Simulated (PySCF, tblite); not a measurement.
# C₄H₆: changes of charge, part 2 of 2

tblite 0.8.0 and PySCF 2.14.0. Atoms count from 0. Earlier steps stand in the parts before.

## 10. Geometry optimisation at PBE0-D3(BJ)/ma-def2-SVP

This step treats C4H6+ (doublet), labelled `[CH]1[CH+]CC1` (the label fixes atoms and charge, not where charge and spin sit).

What the job is given:

```
{"job": {"xc": "PBE0", "basis": "ma-def2-SVP", "d3": "d3bj", "grid": 1, "kind": "geom"}, "charge": 1, "multiplicity": 2}
C      1.095968     0.277861    -0.149502
C      0.009457     1.128231    -0.150171
C     -0.956999     0.014176    -0.055334
C      0.272773    -0.894289     0.214540
H      2.128853     0.369061    -0.446780
H     -0.114731     2.197807    -0.086679
H     -1.703186     0.148896     0.738220
H     -1.508432    -0.214528    -0.968963
H      0.442652    -1.765558    -0.430903
H      0.372307    -1.242628     1.243983
```

Standard output:

```text
step   0  E = -155.33655113  max force = 0.022317
step   1  E = -155.33912164  max force = 0.013752
step   2  E = -155.33959480  max force = 0.001705
step   3  E = -155.33975998  max force = 0.000947
step   4  E = -155.33992602  max force = 0.000873
step   5  E = -155.33995658  max force = 0.000463
step   6  E = -155.33996116  max force = 0.000660
step   7  E = -155.33996027  max force = 0.000670
step   8  E = -155.33996246  max force = 0.000054
optimisation converged
```

Run time: 41 s. Hardware: 1 thread of AMD EPYC 7R43, shared host.

Relaxation path:

| step | energy from step 0 (eV) | largest force component (eV/Å) |
| --- | --- | --- |
| 0 | 0.0000 | 1.1476 |
| 1 | -0.0699 | 0.7072 |
| 2 | -0.0828 | 0.0877 |
| 3 | -0.0873 | 0.0487 |
| 4 | -0.0918 | 0.0449 |
| 5 | -0.0927 | 0.0238 |
| 6 | -0.0928 | 0.0339 |
| 7 | -0.0928 | 0.0345 |
| 8 | -0.0928 | 0.0028 |

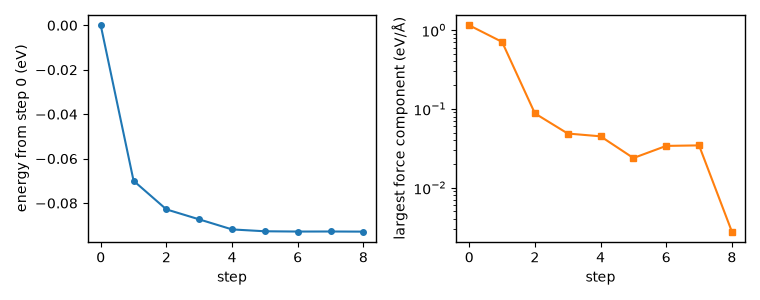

Energy and force, step by step.

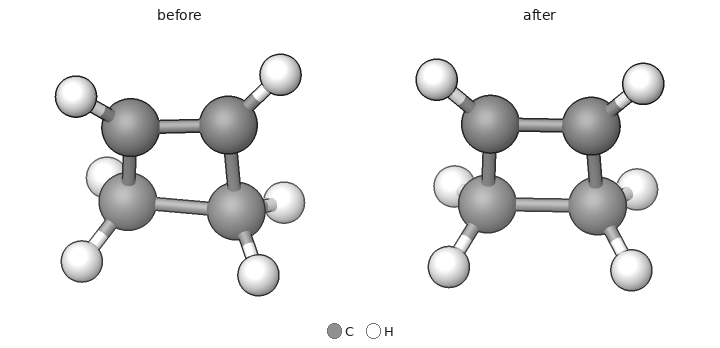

The geometry before (left) and after (right).

Distances of close pairs at the start and the end, largest changes first:

| bond | before (Å) | after (Å) | change (Å) |
| --- | --- | --- | --- |
| C0–C1 | 1.380 | 1.424 | +0.045 |
| C1–H5 | 1.079 | 1.097 | +0.018 |
| C0–H4 | 1.079 | 1.097 | +0.018 |
| C3–H9 | 1.091 | 1.108 | +0.017 |
| C2–H7 | 1.091 | 1.108 | +0.017 |
| C3–H8 | 1.098 | 1.108 | +0.010 |
| C2–H6 | 1.098 | 1.108 | +0.010 |
| C2–C3 | 1.553 | 1.558 | +0.005 |

The end geometry stands in the next job.

| at the end point | value |
| --- | --- |
| point group (found at 0.08 Å tolerance) | C2v |
| rotational constants (GHz, main isotopes) | 12.794, 12.358, 6.820 |
| ⟨S²⟩ | 0.753 |

## 11. Harmonic vibrations (C4H6+ (doublet), [CH]1[CH+]CC1): PBE0-D3(BJ)/ma-def2-SVP

What the job is given:

```
{"job": {"xc": "PBE0", "basis": "ma-def2-SVP", "d3": "d3bj", "grid": 2, "kind": "hessian"}, "charge": 1, "multiplicity": 2}
C      1.117242     0.257081    -0.099961
C     -0.002404     1.133535    -0.185773
C     -0.964217     0.034076     0.031574
C      0.260102    -0.924857     0.122118
H      2.200148     0.416877    -0.172873
H     -0.096549     2.213729    -0.352570
H     -1.589221     0.151657     0.938911
H     -1.674816    -0.119876    -0.804466
H      0.355260    -1.706659    -0.657245
H      0.437434    -1.439906     1.086946
```

Standard output:

```text
coarse grid: 8064 points
cycle   1  E = -155.2963318408  dE =  7.039e-01  |g| = 1.746e-01  |ddm| = 3.182e+00
cycle   2  E = -155.2936694660  dE =  2.662e-03  |g| = 1.983e-01  |ddm| = 7.627e-01
cycle   3  E = -155.3154946323  dE = -2.183e-02  |g| = 2.059e-02  |ddm| = 3.179e-01
cycle   4  E = -155.3157524282  dE = -2.578e-04  |g| = 5.019e-03  |ddm| = 4.585e-02
cycle   5  E = -155.3157681006  dE = -1.567e-05  |g| = 2.655e-03  |ddm| = 1.072e-02
cycle   6  E = -155.3157731544  dE = -5.054e-06  |g| = 6.185e-04  |ddm| = 5.312e-03
final grid: 77064 points
cycle   7  E = -155.3399713803  dE = -1.602e-05  |g| = 3.386e-03  |ddm| = 3.128e-02
cycle   8  E = -155.3399705348  dE =  8.455e-07  |g| = 3.711e-03  |ddm| = 8.465e-03
cycle   9  E = -155.3399777614  dE = -7.227e-06  |g| = 1.388e-04  |ddm| = 4.596e-03
cycle  10  E = -155.3399777708  dE = -9.313e-09  |g| = 5.830e-05  |ddm| = 3.149e-04
cycle  11  E = -155.3399777728  dE = -2.001e-09  |g| = 2.776e-05  |ddm| = 1.360e-04
cycle  12  E = -155.3399777734  dE = -6.149e-10  |g| = 4.488e-06  |ddm| = 6.804e-05
cycle  13  E = -155.3399777734  dE = -4.343e-11  |g| = 1.516e-06  |ddm| = 2.341e-05
converged SCF energy = -155.3399777734

mode    cm-1
  1     137.9
  2     576.8
  3     592.3
  4     633.6
  5     864.6
  6     889.3
  7     927.1
  8    1000.4
  9    1006.3
 10    1013.0
 11    1161.9
 12    1162.2
 13    1219.9
 14    1248.8
 15    1292.0
 16    1353.4
 17    1375.5
 18    1465.6
 19    3020.5
 20    3043.0
 21    3073.3
 22    3083.6
 23    3213.1
 24    3233.6
ZPE 218.843  H(298)-E 232.754  G(298)-E 150.169 kJ/mol  S 276.99 J/(mol K)
```

Wall time 3.6 min (1 thread of AMD EPYC 7R43, shared host); peak memory 1.7 GiB.

Zero-point energy 218.84 kJ/mol (xTB gave 210.22).

## 12. Single point (C4H6): wB97X-D3(BJ)/ma-def2-TZVP

Geometry: PBE0-D3(BJ)/ma-def2-SVP, that of another charge or spin state.

The job, as its differences from that of step 11:

```diff
@@ -1,2 +1,2 @@
-{"job": {"xc": "PBE0", "basis": "ma-def2-SVP", "d3": "d3bj", "grid": 2, "kind": "hessian"}, "charge": 1, "multiplicity": 2}
+{"job": {"kind": "sp", "xc": "wB97X", "basis": "ma-def2-TZVP", "d3": "d3bj", "grid": 2}, "charge": 0, "multiplicity": 1}
 C      1.117242     0.257081    -0.099961
```

Standard output:

```text
coarse grid: 8064 points
cycle   1  E = -156.1013978340  dE =  6.096e-01  |g| = 1.882e-01  |ddm| = 2.403e+00
cycle   2  E = -156.1118469067  dE = -1.045e-02  |g| = 8.316e-02  |ddm| = 2.786e-01
cycle   3  E = -156.1134404210  dE = -1.594e-03  |g| = 3.493e-02  |ddm| = 1.153e-01
cycle   4  E = -156.1137846620  dE = -3.442e-04  |g| = 3.234e-03  |ddm| = 4.066e-02
cycle   5  E = -156.1137904401  dE = -5.778e-06  |g| = 1.543e-03  |ddm| = 9.863e-03
final grid: 77064 points
cycle   6  E = -156.1010570444  dE = -3.260e-05  |g| = 2.632e-03  |ddm| = 5.739e-02
cycle   7  E = -156.1010579767  dE = -9.323e-07  |g| = 1.913e-03  |ddm| = 4.935e-03
cycle   8  E = -156.1010588147  dE = -8.380e-07  |g| = 1.829e-04  |ddm| = 1.701e-03
cycle   9  E = -156.1010588278  dE = -1.307e-08  |g| = 2.767e-05  |ddm| = 4.796e-04
cycle  10  E = -156.1010588282  dE = -4.159e-10  |g| = 1.422e-05  |ddm| = 1.035e-04
converged SCF energy = -156.1010588282
```

Run time: 5.6 s. Hardware: 1 thread of AMD EPYC 7R43, shared host.

## 13. Single point (C4H6+ (doublet), [CH]1[CH+]CC1): wB97X-D3(BJ)/ma-def2-TZVP

Geometry: PBE0-D3(BJ)/ma-def2-SVP.

The job, as its differences from that of step 12:

```diff
@@ -1,2 +1,2 @@
-{"job": {"kind": "sp", "xc": "wB97X", "basis": "ma-def2-TZVP", "d3": "d3bj", "grid": 2}, "charge": 0, "multiplicity": 1}
+{"job": {"kind": "sp", "xc": "wB97X", "basis": "ma-def2-TZVP", "d3": "d3bj", "grid": 2}, "charge": 1, "multiplicity": 2}
 C      1.117242     0.257081    -0.099961
```

Standard output:

```text
final grid: 77064 points
cycle   1  E = -155.7526604475  dE = -2.653e-02  |g| = 1.927e-01  |ddm| = 4.466e-01
cycle   2  E = -155.7618377014  dE = -9.177e-03  |g| = 1.364e-01  |ddm| = 2.888e-01
cycle   3  E = -155.7708882762  dE = -9.051e-03  |g| = 5.116e-03  |ddm| = 1.186e-01
cycle   4  E = -155.7709422618  dE = -5.399e-05  |g| = 2.776e-03  |ddm| = 1.531e-02
cycle   5  E = -155.7709543364  dE = -1.207e-05  |g| = 1.174e-03  |ddm| = 5.665e-03
cycle   6  E = -155.7709571163  dE = -2.780e-06  |g| = 3.836e-04  |ddm| = 2.190e-03
cycle   7  E = -155.7709574692  dE = -3.529e-07  |g| = 7.850e-05  |ddm| = 1.089e-03
cycle   8  E = -155.7709574843  dE = -1.513e-08  |g| = 2.167e-05  |ddm| = 2.532e-04
cycle   9  E = -155.7709574854  dE = -1.073e-09  |g| = 5.290e-06  |ddm| = 8.258e-05
converged SCF energy = -155.7709574854
```

It took 11 s on 1 thread of AMD EPYC 7R43, shared host; peak memory 0.66 GiB.

## 14. Single point (C4H6): wB97X-D3(BJ)/ma-def2-TZVP in water

Geometry: PBE0-D3(BJ)/ma-def2-SVP.

What the job is given:

```
{"job": {"kind": "sp", "xc": "wB97X", "basis": "ma-def2-TZVP", "d3": "d3bj", "grid": 2, "solvent": "water"}, "charge": 0, "multiplicity": 1}
C      1.097457     0.317494    -0.077335
C      0.031915     1.122517    -0.220602
C     -0.970346     0.015789     0.003542
C      0.266393    -0.918621     0.169278
H      2.177973     0.483519    -0.121339
H     -0.082392     2.191201    -0.425101
H     -1.602167     0.114168     0.902115
H     -1.622052    -0.223567    -0.853367
H      0.351963    -1.714534    -0.589396
H      0.371744    -1.378172     1.166299
```

Standard output:

```text
final grid: 77064 points
cycle   1  E = -156.1140153565  dE = -1.268e-04  |g| = 7.392e-03  |ddm| = 2.161e-01
cycle   2  E = -156.1140309868  dE = -1.563e-05  |g| = 4.831e-03  |ddm| = 5.483e-02
cycle   3  E = -156.1140371984  dE = -6.212e-06  |g| = 9.048e-04  |ddm| = 7.405e-03
cycle   4  E = -156.1140379461  dE = -7.477e-07  |g| = 1.748e-04  |ddm| = 7.773e-03
cycle   5  E = -156.1140379627  dE = -1.661e-08  |g| = 7.216e-05  |ddm| = 1.284e-03
cycle   6  E = -156.1140379652  dE = -2.523e-09  |g| = 1.189e-05  |ddm| = 6.880e-04
converged SCF energy = -156.1140379652
```

It took 5.7 s on 1 thread of AMD EPYC 7R43, shared host; peak memory 0.66 GiB.

## 15. Single point (C₄H₆+ (doublet), [CH]1[CH+]CC1): wB97X-D3(BJ)/ma-def2-TZVP in water

Geometry: PBE0-D3(BJ)/ma-def2-SVP.

What the job is given:

```
{"job": {"kind": "sp", "xc": "wB97X", "basis": "ma-def2-TZVP", "d3": "d3bj", "grid": 2, "solvent": "water"}, "charge": 1, "multiplicity": 2}
C      1.117242     0.257081    -0.099961
C     -0.002404     1.133535    -0.185773
C     -0.964217     0.034076     0.031574
C      0.260102    -0.924857     0.122118
H      2.200148     0.416877    -0.172873
H     -0.096549     2.213729    -0.352570
H     -1.589221     0.151657     0.938911
H     -1.674816    -0.119876    -0.804466
H      0.355260    -1.706659    -0.657245
H      0.437434    -1.439906     1.086946
```

Standard output:

```text
final grid: 77064 points
cycle   1  E = -155.8673660459  dE = -2.760e-04  |g| = 6.359e-03  |ddm| = 1.590e-01
cycle   2  E = -155.8673923273  dE = -2.628e-05  |g| = 3.310e-03  |ddm| = 4.331e-02
cycle   3  E = -155.8673989170  dE = -6.590e-06  |g| = 8.329e-04  |ddm| = 8.051e-03
cycle   4  E = -155.8673999278  dE = -1.011e-06  |g| = 1.426e-04  |ddm| = 7.443e-03
cycle   5  E = -155.8673999804  dE = -5.257e-08  |g| = 6.897e-05  |ddm| = 7.878e-04
cycle   6  E = -155.8673999901  dE = -9.687e-09  |g| = 2.877e-05  |ddm| = 2.952e-04
converged SCF energy = -155.8673999901
```

Wall time 8.2 s (1 thread of AMD EPYC 7R43, shared host); peak memory 0.66 GiB.

## 16. Single point (C₄H₆− (doublet)): wB97X-D3(BJ)/ma-def2-TZVP

Geometry: PBE0-D3(BJ)/ma-def2-SVP, that of another charge or spin state.

What the job is given:

```
{"job": {"kind": "sp", "xc": "wB97X", "basis": "ma-def2-TZVP", "d3": "d3bj", "grid": 2}, "charge": -1, "multiplicity": 2}
C      1.097457     0.317494    -0.077335
C      0.031915     1.122517    -0.220602
C     -0.970346     0.015789     0.003542
C      0.266393    -0.918621     0.169278
H      2.177973     0.483519    -0.121339
H     -0.082392     2.191201    -0.425101
H     -1.602167     0.114168     0.902115
H     -1.622052    -0.223567    -0.853367
H      0.351963    -1.714534    -0.589396
H      0.371744    -1.378172     1.166299
```

Standard output:

```text
final grid: 77064 points
cycle   1  E = -156.0631904792  dE = -4.344e-04  |g| = 1.255e-02  |ddm| = 5.245e-01
cycle   2  E = -156.0632480001  dE = -5.752e-05  |g| = 9.590e-03  |ddm| = 4.240e-01
cycle   3  E = -156.0632971411  dE = -4.914e-05  |g| = 9.937e-04  |ddm| = 1.491e-01
cycle   4  E = -156.0633032205  dE = -6.079e-06  |g| = 4.893e-04  |ddm| = 3.057e-01
cycle   5  E = -156.0633057799  dE = -2.559e-06  |g| = 2.713e-04  |ddm| = 2.626e-01
cycle   6  E = -156.0633067154  dE = -9.355e-07  |g| = 1.613e-04  |ddm| = 2.107e-01
cycle   7  E = -156.0633069380  dE = -2.227e-07  |g| = 8.478e-05  |ddm| = 1.073e-01
cycle   8  E = -156.0633070561  dE = -1.180e-07  |g| = 8.259e-05  |ddm| = 4.370e-02
cycle   9  E = -156.0633072673  dE = -2.112e-07  |g| = 8.084e-05  |ddm| = 6.271e-02
cycle  10  E = -156.0633076975  dE = -4.302e-07  |g| = 7.431e-05  |ddm| = 1.321e-01
cycle  11  E = -156.0633089740  dE = -1.277e-06  |g| = 5.696e-05  |ddm| = 4.802e-01
cycle  12  E = -156.0633095960  dE = -6.220e-07  |g| = 3.687e-05  |ddm| = 3.633e-01
cycle  13  E = -156.0633098278  dE = -2.318e-07  |g| = 2.107e-05  |ddm| = 2.427e-01
cycle  14  E = -156.0633098938  dE = -6.601e-08  |g| = 1.158e-05  |ddm| = 1.832e-01
cycle  15  E = -156.0633098953  dE = -1.478e-09  |g| = 6.032e-06  |ddm| = 1.663e-03
converged SCF energy = -156.0633098953
```

Run time: 16 s. Hardware: 1 thread of AMD EPYC 7R43, shared host; peak memory 0.66 GiB.

## 17. Single point (C₄H₆− (doublet)): wB97X-D3(BJ)/ma-def2-TZVP in water

Geometry: PBE0-D3(BJ)/ma-def2-SVP, that of another charge or spin state.

The job, as its differences from that of step 16:

```diff
@@ -1,2 +1,2 @@
-{"job": {"kind": "sp", "xc": "wB97X", "basis": "ma-def2-TZVP", "d3": "d3bj", "grid": 2}, "charge": -1, "multiplicity": 2}
+{"job": {"kind": "sp", "xc": "wB97X", "basis": "ma-def2-TZVP", "d3": "d3bj", "grid": 2, "solvent": "water"}, "charge": -1, "multiplicity": 2}
 C      1.097457     0.317494    -0.077335
```

Standard output:

```text
final grid: 77064 points
cycle   1  E = -156.1122827148  dE = -1.431e-03  |g| = 9.256e-03  |ddm| = 3.188e+00
cycle   2  E = -156.1128400562  dE = -5.573e-04  |g| = 6.770e-03  |ddm| = 1.459e+00
cycle   3  E = -156.1131554718  dE = -3.154e-04  |g| = 5.292e-03  |ddm| = 6.272e-01
cycle   4  E = -156.1137230168  dE = -5.675e-04  |g| = 5.003e-03  |ddm| = 8.705e-01
cycle   5  E = -156.1137163326  dE =  6.684e-06  |g| = 4.996e-03  |ddm| = 5.091e-03
cycle   6  E = -156.1133083861  dE =  4.079e-04  |g| = 3.798e-03  |ddm| = 5.033e-01
cycle   7  E = -156.1131905102  dE =  1.179e-04  |g| = 1.879e-03  |ddm| = 1.172e+00
cycle   8  E = -156.1131907822  dE = -2.720e-07  |g| = 9.576e-04  |ddm| = 8.409e-01
cycle   9  E = -156.1131953841  dE = -4.602e-06  |g| = 6.177e-04  |ddm| = 4.484e-01
cycle  10  E = -156.1132001671  dE = -4.783e-06  |g| = 4.760e-04  |ddm| = 7.331e-02
cycle  11  E = -156.1132037548  dE = -3.588e-06  |g| = 2.672e-04  |ddm| = 6.093e-02
cycle  12  E = -156.1132050816  dE = -1.327e-06  |g| = 1.045e-04  |ddm| = 1.006e-01
cycle  13  E = -156.1132051920  dE = -1.104e-07  |g| = 9.390e-05  |ddm| = 4.991e-02
cycle  14  E = -156.1132052698  dE = -7.779e-08  |g| = 9.566e-05  |ddm| = 7.533e-03
cycle  15  E = -156.1132050800  dE =  1.897e-07  |g| = 7.360e-05  |ddm| = 2.718e-02
cycle  16  E = -156.1132049157  dE =  1.644e-07  |g| = 4.288e-05  |ddm| = 3.917e-02
cycle  17  E = -156.1132049018  dE =  1.385e-08  |g| = 3.465e-05  |ddm| = 1.785e-02
cycle  18  E = -156.1132049120  dE = -1.016e-08  |g| = 2.968e-05  |ddm| = 1.761e-02
cycle  19  E = -156.1132049158  dE = -3.818e-09  |g| = 2.679e-05  |ddm| = 7.989e-03
converged SCF energy = -156.1132049158
```

Wall time 20 s (1 thread of AMD EPYC 7R43, shared host); peak memory 0.66 GiB.

## 18. Changes of charge: wB97X-D3(BJ)/ma-def2-TZVP

This step combines the energies above: geometries from PBE0-D3(BJ)/ma-def2-SVP, zero-point and thermal terms from PBE0-D3(BJ)/ma-def2-SVP.

The job, as its differences from that of step 17:

```diff
@@ -1,2 +1,2 @@
-{"job": {"kind": "sp", "xc": "wB97X", "basis": "ma-def2-TZVP", "d3": "d3bj", "grid": 2, "solvent": "water"}, "charge": -1, "multiplicity": 2}
+{"job": {"kind": "rx", "dirs": [1, -1], "geom": {"xc": "PBE0", "basis": "ma-def2-SVP", "d3": "d3bj", "grid": 1}, "hess": 1, "level": {"xc": "wB97X", "basis": "ma-def2-TZVP", "d3": "d3bj", "solvents": ["water"]}}, "charge": 0, "multiplicity": 1}
 C      1.097457     0.317494    -0.077335
```

Output (the driver's rows laid out field by field):

```text
ionisation and electron attachment, wB97X-D3(BJ)/ma-def2-TZVP // PBE0-D3(BJ)/ma-def2-SVP

row 1
  change                  oxidation
  charge                  1
  multiplicity            2
  vertical_ev             9.4709
  vertical_s2             0.752
  formula                 C4H6
  smiles                  [CH]1[CH+]CC1
  kept                    yes
  pieces                  1
  point_group             C2v
  adiabatic_electronic_ev 9.2807
  adiabatic_ev            9.1883
  free_energy_ev          9.1561
  s2                      0.752
  bonds_moved             0 1 1.343 1.424; 0 3 1.51 1.477; 1 2 1.51 1.477; 2 6 1.103 1.108
  spin_on                 0 C 0.457; 1 C 0.457
  charge_moved            0 C 0.262; 1 C 0.262; 5 H 0.086; 4 H 0.086
  vertical_back_ev        8.9825
  relaxation_parent_ev    0.2982
  relaxation_ion_ev       0.1902
  reorganisation_ev       0.4884
  solution                solvent water, absolute_potential_v 6.5868, solvation_parent_kj -5.31, solvation_ion_kj -253.21

row 2
  change                  reduction
  charge                  -1
  multiplicity            2
  vertical_ev             -1.3254
  vertical_s2             0.75
  unbound                 yes
```

Run time: 7.7 min. Hardware: 1 thread of AMD EPYC 7R43, shared host; peak memory 0.66 GiB.

Energy taken up on oxidation, or given off on reduction (eV; adiabatic with zero-point energy):

| change | product | vertical | adiabatic | free energy | reorganisation | ⟨S²⟩ |
| --- | --- | --- | --- | --- | --- | --- |
| oxidation (multiplicity 2) | [CH]1[CH+]CC1 | 9.47 | 9.19 | 9.16 | 0.49 | 0.75 |
| reduction (multiplicity 2) | – | -1.33 | – | – | – | – |

On oxidation to multiplicity 2 charge changes most on C0 (+0.26 e), C1 (+0.26 e), H5 (+0.09 e); the spin sits on C0 (0.46), C1 (0.46); the bond C0–C1 goes from 1.343 to 1.424 Å; the absolute potential is 6.59 V in water.

## 19. Outcome

The summary covers parts 1 to 2.

| quantity | value |
| --- | --- |
| strongest single infrared mode (GFN2-xTB) | 2996 cm⁻¹, 79 km/mol |
| zero-point energy (GFN2-xTB) | 53.5 kcal/mol |
| point group | C2v |
| rotational constants (main isotopes) | 12.97, 12.32, 6.87 GHz |
| ionisation energy (wB97X-D3(BJ)/ma-def2-TZVP) | vertical 9.47 eV, adiabatic 9.19 eV |
| electron affinity (wB97X-D3(BJ)/ma-def2-TZVP) | vertical -1.33 eV (unbound: the value hangs on the basis) |

In words: All 24 modes are real, so the xTB geometry is a minimum. GFN2-xTB is a fitted tight-binding method: band positions and strengths are rough. Its intensities can rank the bands wrongly. Over 2 steps the energy fell by 0.038 eV; of the close pairs, C0–H4 changed most, 1.075 to 1.094 Å (PBE0/ma-def2-SVP). At wB97X-D3(BJ)/ma-def2-TZVP, relaxation with the zero-point term after oxidation moves the energy taken up from 9.47 eV (vertical) to 9.19 eV (adiabatic, with zero-point energy).
